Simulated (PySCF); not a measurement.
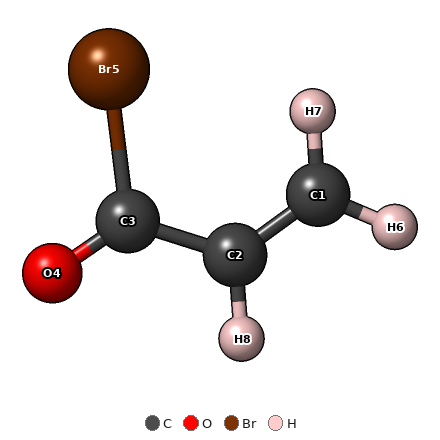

C₃H₃BrO, SMILES C=CC(=O)Br. Vertical core-electron binding energies by ΔSCF (SCAN, pcX-2 on the ionised atom, pcseg-1 elsewhere, spin-free X2C; PySCF, at a GFN2-xTB geometry (no frequency check)), gas phase, against the vacuum level. One atom of each kind was ionised; within a panel, areas follow the number of like atoms, each panel is scaled alone, Gaussians of 1.0 eV full width. Only the regions named are shown. Lines closer than the width merge in the curve.

> Predict the C 1s and O 1s photoelectron lines.

| level | atoms | binding energy (eV) |
| --- | --- | --- |
| C 1s | C3 | 294.7 |
| C 1s | C2 | 291.9 |
| C 1s | C1 | 291.6 |
| O 1s | O4 | 538.5 |

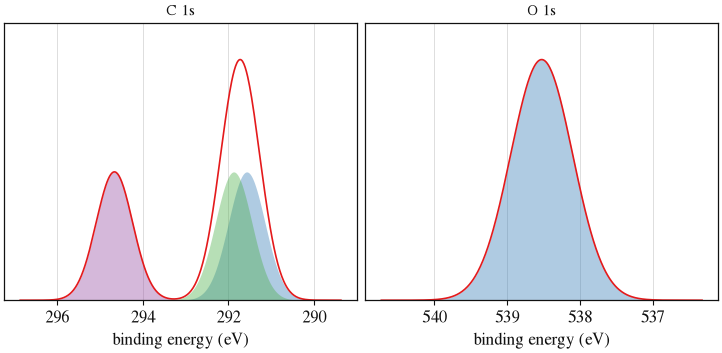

Note: one conformer of a flexible molecule; the tight-binding geometry is rougher than a DFT one and adds to the error.

The PySCF run behind this (8 atoms in its input) took 82 s of wall time on one thread (processor not recorded).
